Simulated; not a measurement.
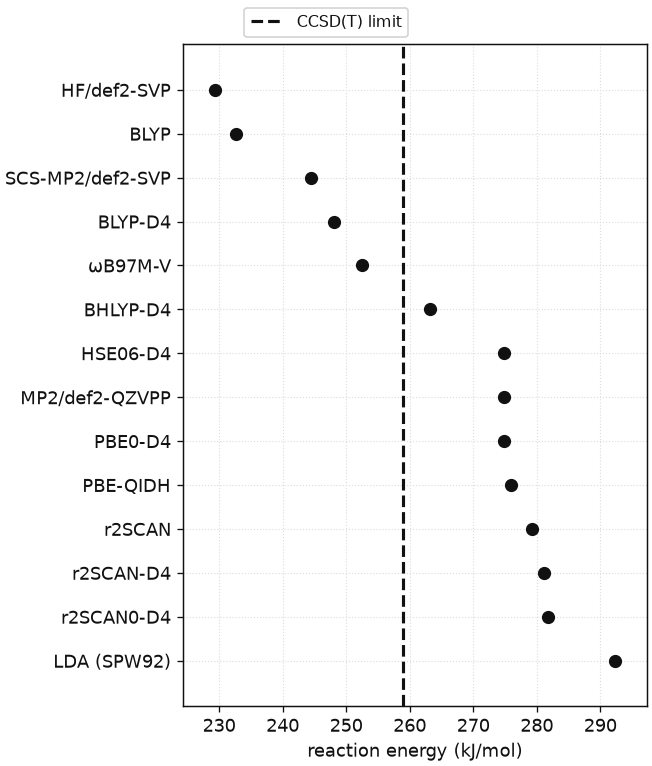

Electronic reaction energy of SiAsH₅O (O[AsH][SiH3]) → AsH₃O (O[AsH2]) + SiH₂ ([SiH2]) [singlet] (SMILES in brackets) at several levels (functionals in def2-TZVPP unless a basis is named), isolated molecules at PBE0-D4 triple-zeta geometries, minima by their frequencies, no zero-point or thermal terms. The line is frozen-core CCSD(T) at the basis limit (MP2 extrapolated from triple and quadruple zeta, plus CCSD(T) less MP2 in a smaller set). PBE-QIDH holds a correlation term that converges slowly with the basis, so part of the distance to the limit is basis error. No dispersion term is added to BLYP, PBE-QIDH and r2SCAN. The distance of HF/def2-SVP, SCS-MP2/def2-SVP and MP2/def2-QZVPP to the limit includes basis error. The limit lies 8.5 kJ/mol from CCSD(T)/def2-TZVPP, so the line itself is uncertain by a part of that.

Question: What range do the values span, the line included?

Answer: From 229.3 kJ/mol (HF/def2-SVP) to 292.4 kJ/mol (LDA (SPW92)).

Question: Give the values.

Answer:
| level | kJ/mol | less CCSD(T) limit |
| --- | --- | --- |
| HF/def2-SVP | 229.3 | −29.6 |
| BLYP | 232.6 | −26.3 |
| SCS-MP2/def2-SVP | 244.4 | −14.5 |
| BLYP-D4 | 248.1 | −10.9 |
| ωB97M-V | 252.6 | −6.4 |
| BHLYP-D4 | 263.2 | 4.3 |
| HSE06-D4 | 274.8 | 15.9 |
| MP2/def2-QZVPP | 274.8 | 15.9 |
| PBE0-D4 | 274.9 | 15.9 |
| PBE-QIDH | 276.0 | 17.1 |
| r2SCAN | 279.3 | 20.4 |
| r2SCAN-D4 | 281.1 | 22.2 |
| r2SCAN0-D4 | 281.8 | 22.8 |
| LDA (SPW92) | 292.4 | 33.4 |
| CCSD(T) limit | 258.9 | 0.0 |

Caveats: no scalar relativity up to krypton; outer-core shells are correlated without core-valence functions, which makes the correlated values less sure.
